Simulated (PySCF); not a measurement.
## Atomic calculation for N³⁺

- system: N³⁺, configuration 1s2 2s2, multiplicity 1.
- method: unrestricted HF, STO-3G, non-relativistic, point nucleus (PySCF)

## Input
```python
from pyscf import gto, scf, dft, mp, cc
import basis_set_exchange as bse
mol = gto.M(atom="N 0 0 0", charge=3, spin=0, symmetry="D2h",
            basis=gto.basis.parse(bse.get_basis("STO-3G", elements=["N"], fmt="nwchem", header=False)))
mf = scf.UHF(mol)
mf.irrep_nelec = {'Ag': (2, 2)}
mf.kernel()
```

The script is an equivalent of what the driver set up; the driver started from orbitals of its own, so the log can be shorter than this script's would be, and it computed the properties (radii, ⟨L²⟩, response) afterwards. It held the occupations shell by shell, which the script's counts by irreducible representation don't always enforce.

Launched within a batch (the task file carries these settings):
```bash
OMP_NUM_THREADS=1 python <driver script> TASK.json OUT
```

## The program's output (extracts)
```
damping factor = 0
level_shift factor = 0
DIIS = <class 'pyscf.scf.diis.CDIIS'>
diis_start_cycle = 1
diis_space = 10
diis_damp = 0
SCF conv_tol = 1e-09
SCF conv_tol_grad = None
number electrons alpha = 2  beta = 2
cycle= 1 E= -50.3715488702124  delta_E=    0  |g|=    0  |ddm|=    0
converged SCF energy = -50.3715488702124  <S^2> = 6.6613381e-16  2S+1 = 1
```

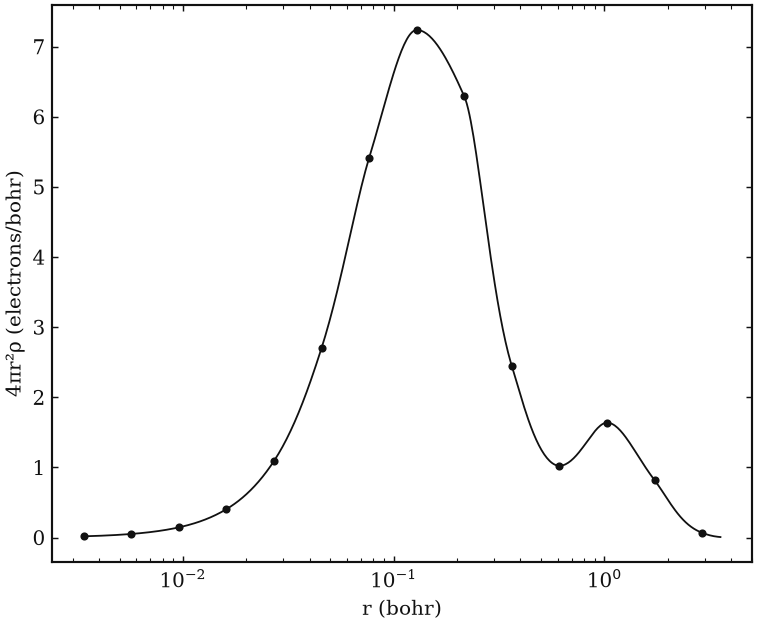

**Figure 1.** Spherically averaged radial density 4πr²ρ of the mean field; markers are the stored points, which are sparse, and the line is a monotone interpolation between them. The largest stored value is 7.24 electrons/bohr at r = 0.13 bohr. Root-mean-square radii of the shells: 1s 0.263, 2s 1.43 bohr.

## What the run reported

| quantity | value |
| --- | --- |
| outcome | converged |
| total energy | −50.371549 hartree |
| kinetic energy | 47.965999 hartree |
| −E/T (1 by the virial theorem at the basis-set limit) | 1.0502 |
| SCF iterations | 1 |
| hardware | 1 thread of Arm Neoverse N1, 40 GiB of memory available, shared host |

## What is odd here

The input is odd on purpose: minimal basis. The program ran to the end. Its numbers are those of this setting; this run alone doesn't show how far the oddity moves them.

Cost: the PySCF run behind this took 0.04 s (wall time) on one thread of Arm Neoverse N1. The machine was shared with other jobs. Work shared with other runs, such as the integrals, isn't counted.
